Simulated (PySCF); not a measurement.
**C₄H₉NOSi₂ (charge +1): EPR calculation**

System: C₄H₉NOSi₂, charge +1, multiplicity 2, SMILES O=C[C+]=[C][SiH2]NC[SiH3].
Method: UKS B3LYP, pcH-1 on C H N O Si, non-relativistic, mean-field spin-orbit, GIAO (PySCF 2.14.0).

It belongs to a series of runs on one base structure; here: electron removed.

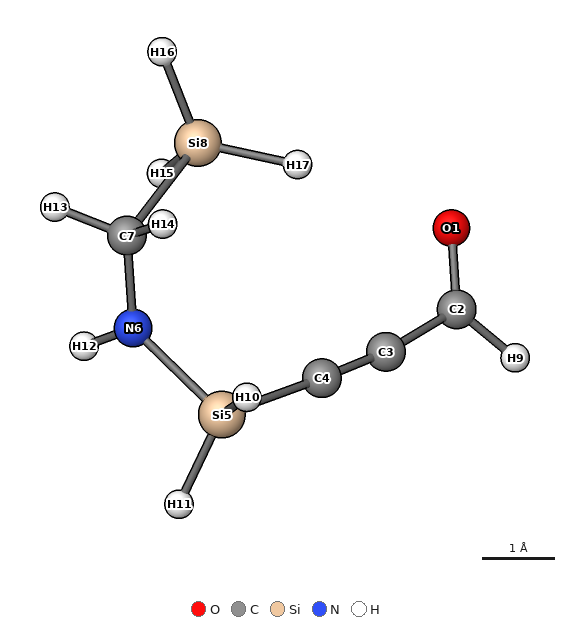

Fig. 1: The structure (ball-and-stick view, seen at a tilt; atoms are numbered from 1 in the order of the input).

The input:
```
{"job": {"kind": "epr", "basis": "pcH-1"}, "charge": 1, "multiplicity": 2}
O      2.127377     2.651562     1.318333
C      2.818179     1.737414     0.963673
C      2.262714     0.525038     0.425363
C      1.663998    -0.436219    -0.001250
Si     0.691803    -1.884278    -0.644139
N     -0.863866    -1.120305    -1.069468
C     -1.885832    -0.757070    -0.233764
Si    -1.662192     1.198425     0.446117
H      3.919122     1.746364     1.020417
H      0.394854    -2.806797     0.443274
H      1.195590    -2.369016    -1.918187
H     -0.993126    -0.832103    -2.030148
H     -2.858081    -0.720193    -0.717987
H     -1.899186    -1.337314     0.683105
H     -1.384385     1.912176    -0.796531
H     -2.983597     1.422686     1.022592
H     -0.550371     1.081658     1.377613
```

The first line tells a small driver script what to run in PySCF; the rest is the geometry in Å.

Machine: 1 CPU thread, shared host.

Run as:
```bash
OMP_NUM_THREADS=1 python <driver script> task.json out
```

What the program printed:
```
UKS, coarse grid
  cycle   1  E = -866.33072145  |g| = 6.22e-01
  cycle   2  E = -864.94119755  |g| = 1.69e+00
  cycle   3  E = -866.40371131  |g| = 3.88e-01
  cycle   4  E = -866.47206103  |g| = 1.71e-01
  cycle   5  E = -866.47816786  |g| = 1.25e-01
  cycle   6  E = -866.48588985  |g| = 2.41e-02
  cycle   7  E = -866.48613945  |g| = 9.18e-03
  cycle   8  E = -866.48617840  |g| = 4.21e-03
  cycle   9  E = -866.48618566  |g| = 1.37e-03
  cycle  10  E = -866.48618688  |g| = 7.90e-04
UKS, final grid
  cycle   1  E = -866.48625329  |g| = 1.23e-03
  cycle   2  E = -866.48625140  |g| = 2.42e-03
  cycle   3  E = -866.48625401  |g| = 3.53e-04
  cycle   4  E = -866.48625407  |g| = 8.90e-05
  cycle   5  E = -866.48625407  |g| = 6.95e-05
  cycle   6  E = -866.48625408  |g| = 3.32e-05
  cycle   7  E = -866.48625408  |g| = 1.79e-05
E = -866.48625408 Eh   <S^2> = 0.7535 (exact 0.7500)
g shifts (ppm)      1          2          3
  rmc          -201       -201       -201
  gc             -0         58         64
  oz_so         101       2104       3463
  total        -100       1961       3326
hyperfine (MHz)  atom isotope    a_iso     a_fc   dipolar eigenvalues
    0   17O      -0.07      -0.06     -1.19      0.44      0.75
    1   13C      -0.26      -0.26     -0.40      0.02      0.38
    2   13C       4.94       4.94     -2.50     -1.12      3.63
    3   13C      35.73      35.72     -3.16     -2.14      5.30
    4  29Si      15.74      15.78     -1.00     -0.01      1.01
    5   14N      23.69      23.71    -28.46    -28.41     56.88
    6   13C      -7.24      -7.29    -22.32    -17.48     39.80
    7  29Si     -47.47     -47.56    -59.43     29.36     30.07
    8    1H      -0.06      -0.06     -0.51     -0.38      0.89
    9    1H      11.02      11.02     -2.58     -2.29      4.87
   10    1H       5.63       5.63     -2.91     -2.41      5.32
   11    1H     -41.46     -41.50    -32.61     -7.79     40.40
   12    1H      84.84      84.83     -9.89     -5.55     15.44
   13    1H      46.37      46.36     -9.47     -4.52     14.00
   14    1H       2.14       2.13     -4.46     -1.17      5.64
   15    1H      30.10      30.09     -4.37     -0.41      4.77
   16    1H      18.74      18.73     -4.28     -0.27      4.55
```

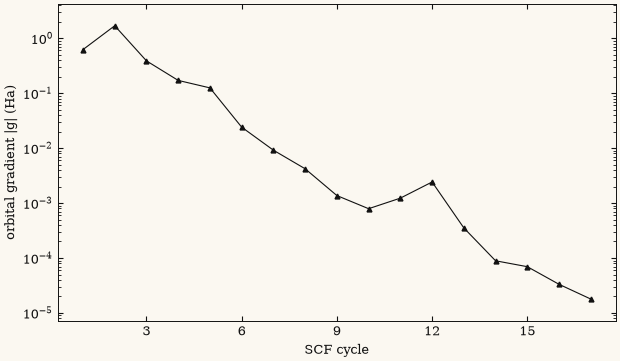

Fig. 2: Convergence of the self-consistent field: orbital gradient |g| against the SCF cycle. All cycles printed in the log are drawn one after another.

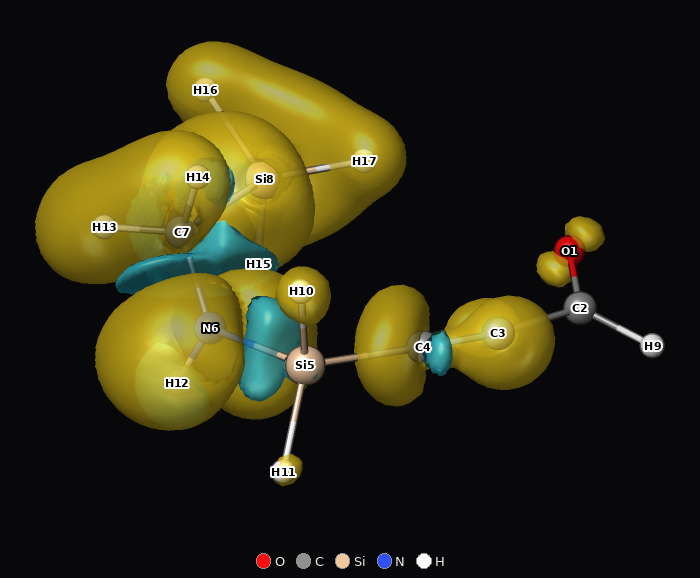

Fig. 3: Isosurfaces of the spin density at +0.004 (yellow) and −0.004 e/Å³ (cyan), seen at an oblique angle. The unpaired spin (1 electron) lies mostly on N6 (about 0.5), C7 (about 0.2) and Si8 (about 0.2), in electrons by Hirshfeld's partition.

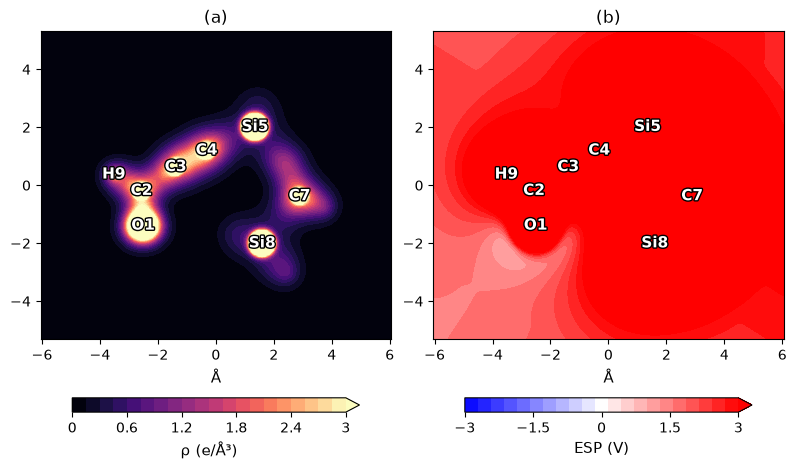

Fig. 4: (a) total electron density; (b) electrostatic potential on the plane of atoms O1, C2 and C3. The section cuts through O, C, Si and H sites. C–O (1.20 Å): ρ is about 3.4 e/Å³ halfway. C–C (1.21 Å): ρ at the midpoint is about 2.8 e/Å³. C–Si (1.86 Å): ρ is about 0.93 e/Å³ halfway. The potential has no marked negative region in this plane.

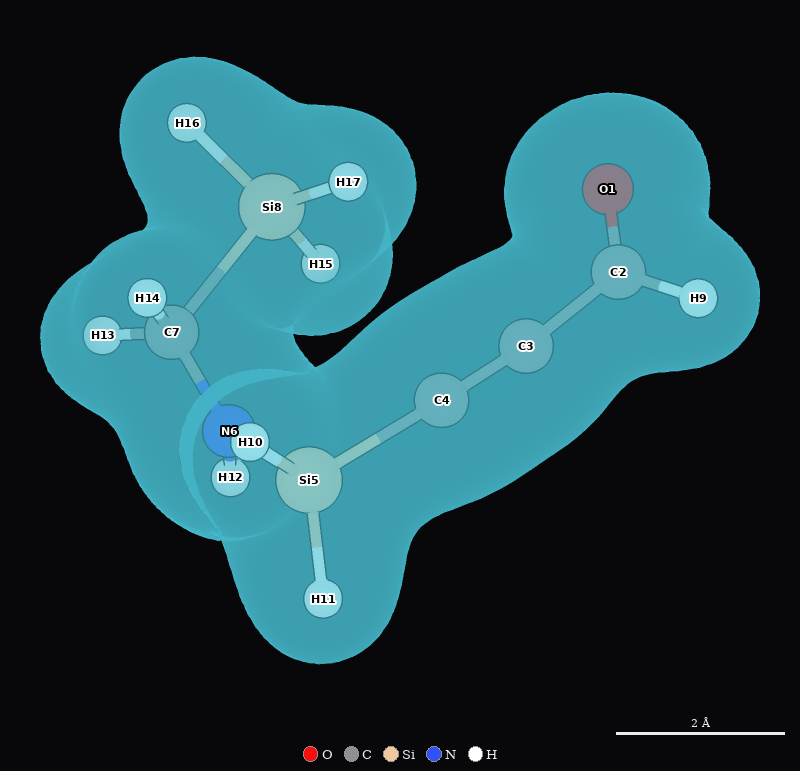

Fig. 5: Isosurface of the electron density at 0.1 e/Å³ (cyan), seen at a tilt. At this value the surface is in one piece. On the grid the lowest density along these lines, outside the cores, is 3 e/Å³ (C–O, 1.20 Å), 2.8 e/Å³ (C–C, 1.21 Å), 2.1 e/Å³ (C–N, 1.37 Å) and 0.78 e/Å³ (Si–N, 1.78 Å).

Key numbers:

| quantity | value |
| --- | --- |
| outcome | converged |
| total energy | −866.486254 hartree |
| ⟨S²⟩ | 0.754 |
| isotropic g | 2.0040 |
| wall time | 1.8 min |
| peak memory | 1.2 GiB |

Hardware: one thread of Arm Neoverse V2. The machine was shared with other jobs.
